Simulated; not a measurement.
Geometry relaxation, with input and output: SiH

SiH, multiplicity 2, SMILES [SiH], computed with r2SCAN/6-31G*, UKS.

The geometry comes from this level: PBE0-D4/def2-TZVP. Figures and captions count atoms from 1; the log counts them from 0 in places.

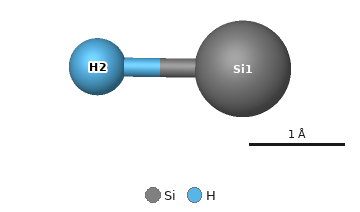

Figure 1. The input geometry (ball-and-stick view, seen at an oblique angle; atoms are numbered from 1 in the order of the input). Bond lengths as drawn: H–Si 1.53 Å.

Input:
```yaml
crystal:
  periodic: [false, false, false]
  atoms:
    - {symbol: Si, position_ang: [0.000000, 0.000000, -0.007580]}
    - {symbol: H, position_ang: [-0.000000, -0.000000, 1.524140]}
basis:
  gaussian:
    orbitals: "6-31G*"
    final_grid: {core_spheres: 6, valence_spheres: 5, degree: 23}
magnetization: {spin_polarized: true, initial_magnetization: 1}
hamiltonian: {xc: r2scan}
relax: {f_tol: 0.002}
```

Run as:
```bash
dft run job.yaml --threads 1 --pin off --max-ram 3480MiB --events-out events.jsonl --progress --plain --runs-dir runs
```

The program's output:
```
The last accepted step is kept in runs//last_step.txt (removed where the run ends without a failure and the disk answers)
Functional definition: r2SCAN
  name "r2SCAN"
  parameter k0 = 0.174
  parameter k1 = 0.065
  parameter a1 = 4.9479
  exchange = r2scan_x(k0 = k0, k1 = k1, a1 = a1)
  correlation = r2scan_c
205 factors; integrals over basis functions are off by at most 4.0e-4 eV
mean field evaluation 1: about -7889.2633 eV, gradient 4.5e0 eV
mean field evaluation 2: about -7889.4103 eV, gradient 2.1e0 eV
mean field evaluation 4: about -7889.4590 eV, gradient 1.4e-1 eV
mean field evaluation 8: about -7889.4534 eV, gradient 1.7e-3 eV
mean field evaluation 16: about -7889.3172 eV, gradient 3.4e0 eV
mean field -7889.45340921 eV, -289.9320651250 hartree, gradient 2.0e-5 eV, S^2 0.755753; 2 other end points of the search recorded, 0 dependent functions left out
the calculation of the forces begins
reference -7889.45341618 eV, -289.9320653809 hartree; 8, 7 occupied and 13, 14 virtual orbitals, 205 factors
relax step   1: F+E_penalty+E_count = -7889.45340921 eV  Δ(F+E_penalty+E_count) = +0.000e0 eV  max|allowed force component| = 8.586e-2 eV/Å  Δτ_max = 0.0000 Å  (57 SCF iters, accepted)
these checks for a lower state are left out or cut short: starts, cluster_reference, orbital_swaps, neighbouring_geometries, increment
205 factors; integrals over basis functions are off by at most 4.0e-4 eV
mean field evaluation 32: about -7889.4536 eV, gradient 6.1e-2 eV
mean field -7889.45363826 eV, -289.9320735422 hartree, gradient 1.6e-5 eV, S^2 0.755753; 0 other end points of the search recorded, 0 dependent functions left out
the calculation of the forces begins
reference -7889.45364521 eV, -289.9320737977 hartree; 8, 7 occupied and 13, 14 virtual orbitals, 205 factors
relax step   2: F+E_penalty+E_count = -7889.45363826 eV  Δ(F+E_penalty+E_count) = -2.290e-4 eV  max|allowed force component| = 2.143e-2 eV/Å  Δτ_max = 0.0021 Å  (28 SCF iters, accepted)
these checks for a lower state are left out or cut short: starts, cluster_reference, orbital_swaps, neighbouring_geometries, increment
205 factors; integrals over basis functions are off by at most 4.0e-4 eV
mean field -7889.45365368 eV, -289.9320741090 hartree, gradient 2.2e-5 eV, S^2 0.755754; 0 other end points of the search recorded, 0 dependent functions left out
the calculation of the forces begins
reference -7889.45366063 eV, -289.9320743644 hartree; 8, 7 occupied and 13, 14 virtual orbitals, 205 factors
relax step   3: F+E_penalty+E_count = -7889.45365368 eV  Δ(F+E_penalty+E_count) = -1.542e-5 eV  max|allowed force component| = 7.376e-5 eV/Å  Δτ_max = 0.0007 Å  (27 SCF iters, accepted)
205 factors; integrals over basis functions are off by at most 4.0e-4 eV
mean field evaluation 64: about -7889.4534 eV, gradient 1.4e-1 eV
```

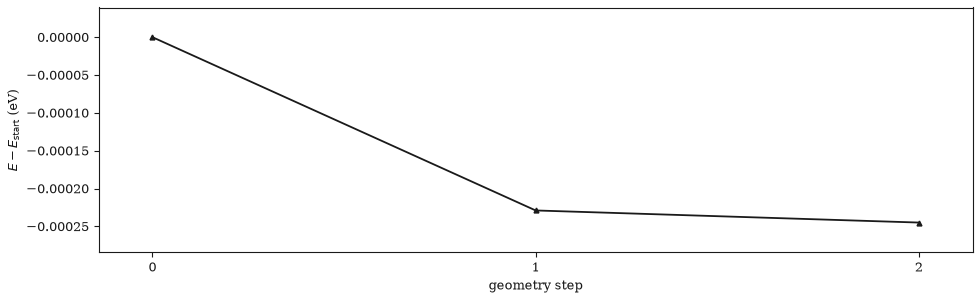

Figure 2. Progress of the relaxation, step by step (the first geometry is step 0 here and step 1 in the log). No atom moves by more than 0.005 Å after the best rigid fit. Among the contacts that change: Si1–H2 1.532 → 1.537 Å. Over 2 geometry steps the energy falls by next to nothing (0.0 eV). Largest force component: 0.086 eV/Å at the start, under 0.0001 eV/Å at the end. (Atoms are counted from 1 in the order of the input.)

```
mean field -7889.45365368 eV, -289.9320741090 hartree, gradient 2.2e-5 eV, S^2 0.755754; 5 other end points of the search recorded, 0 dependent functions left out
the calculation of the forces begins
reference -7889.45366063 eV, -289.9320743644 hartree; 8, 7 occupied and 13, 14 virtual orbitals, 205 factors
Total energy: -7889.45366063 eV, -289.9320743644 hartree
Atom 0 at    -0.000000    -0.000000    -0.010437 Å, force     0.000000    -0.000000    -0.000074 eV/Å
Atom 1 at     0.000000     0.000000     1.526997 Å, force    -0.000000    -0.000000     0.000074 eV/Å
Dipole moment:    -0.000000     0.000000     0.093672 e Å
```

Trajectory as extended XYZ (Å, eV, eV/Å), 3 frames, from step=1 to step=3:
```
2
Properties=species:S:1:pos:R:3:forces:R:3 step=1 energy=-7889.45341
Si    0.0000    0.0000   -0.0076    0.0000   0.0000  -0.0859
H     0.0000    0.0000    1.5241    0.0000   0.0000   0.0859
2
Properties=species:S:1:pos:R:3:forces:R:3 step=2 energy=-7889.45364
Si    0.0000    0.0000   -0.0097    0.0000   0.0000  -0.0214
H     0.0000    0.0000    1.5263    0.0000   0.0000   0.0214
2
Properties=species:S:1:pos:R:3:forces:R:3 step=3 energy=-7889.45365
Si    0.0000    0.0000   -0.0104    0.0000   0.0000  -0.0001
H     0.0000    0.0000    1.5270    0.0000   0.0000   0.0001
```

Key numbers:

```tsv
quantity	value
outcome	converged
total energy	−289.932074 hartree
basis functions	21
largest force	0.000 eV/Å
⟨S²⟩	0.756
SCF solution under orbital rotations	stable
dipole moment	0.45 D
hardware	1 thread of Arm Neoverse V1, 24 GiB of memory available, shared host
wall time	2.1 s
peak memory	0.093 GiB
```
